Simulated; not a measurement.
**MgO (slab): density, localisation and related maps**

Input

```
crystal:
  lattice:
    - [3.2945170974, 0.0, 0.0]
    - [-1.6472585487, 2.8531354995, 0.0]
    - [0.0, 0.0, 17.5]
  atoms:
    - { symbol: Mg, position: [0.3333333333, 0.6666666667, 0.2571428571] }
    - { symbol: O, position: [0.6666666667, 0.3333333333, 0.2571428571] }
    - { symbol: Mg, position: [1.2222222222, -0.2222222222, 0.5028571429] }
    - { symbol: O, position: [1.5555555556, -0.5555555556, 0.5028571429] }
basis:
  ecutwfc: 420
kpoints:
  mp_grid: { grid: [9, 9, 1] }
hamiltonian:
  xc: pbe
  pseudopotentials: { kind: paw, paw: { folder: soft_1 } }
  dispersion: d3bj
scf:
  occupations: { method: gaussian, width: 0.05 }
output:
  forces: true
  eigenvalues: true
  write_density: true
  write_potential: true
  elf: true
  volumetric_format: npy
efield:
  axis: 3
  dipole_correction: true
  ramp_width: 0.04
```

Command:

```sh
dft run input.yaml --threads 1 --pin off --max-ram 3072MiB --backend cpu --events-out ev --progress --plain --runs-dir out
```

A point of a scan over the structure, not its minimum; PAW files of the earlier set (soft_1).

All numbers below come from DFT PBE+D3(BJ), scalar-relativistic, plane waves, PAW.

The density is the valence pseudo-density of a PAW calculation; it isn't the true density close to the nuclei.

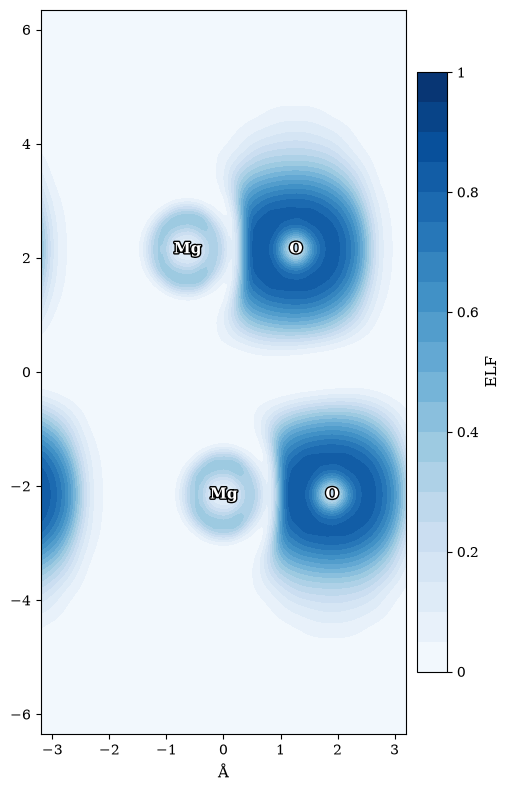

Figure 1. ELF on the (110) plane of the calculation cell, a cut from vacuum to vacuum.

Question: What do the fields say about this system?

Answer: The section cuts through Mg and O sites.
Mg–O (1.90 Å): the ELF peaks at about 0.85 in the valence shell of O, 0.7 Å from its nucleus, and is about 0.40 at the midpoint (a largely ionic contact).

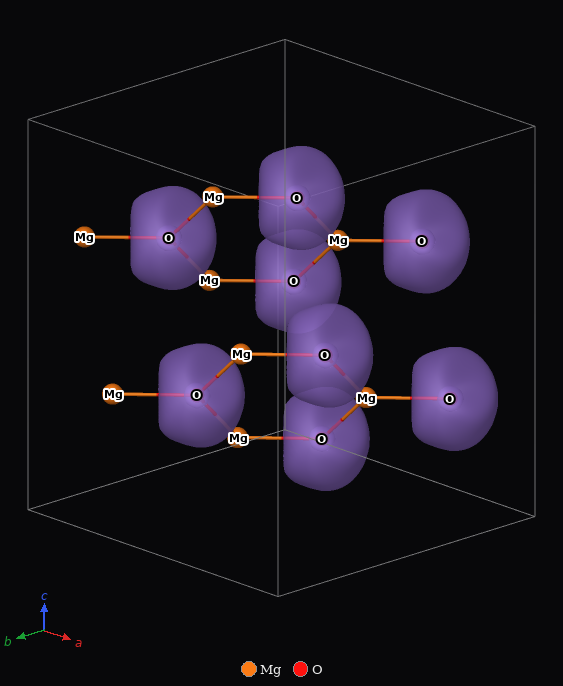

Figure 2. Isosurface of the electron localisation function at 0.6 (purple), seen at an oblique angle. Only the valence region is drawn (cores and ρ < 0.01 e/Å³ removed). Sticks mark near contacts.

Question: What do the ELF domains correspond to?

Answer: The surface consists of two regions wrapped around O (the valence shell of each), counted in one cell of 4 atoms. Counts are for one cell; the picture repeats the cell along the surface.

Question: Does the calculation give a band gap?

Answer: It is gapped, with a Kohn–Sham gap of 3.0 eV on the k-point mesh (the band edges may lie off the mesh, which would make the gap smaller).

The PBE+D3(BJ) single point behind this (4 atoms in its input) took 4.8 s on one thread of Intel Xeon 6975P-C (Granite Rapids), with a peak memory of 0.43 GiB. The host was shared with other jobs. The program was a development build.
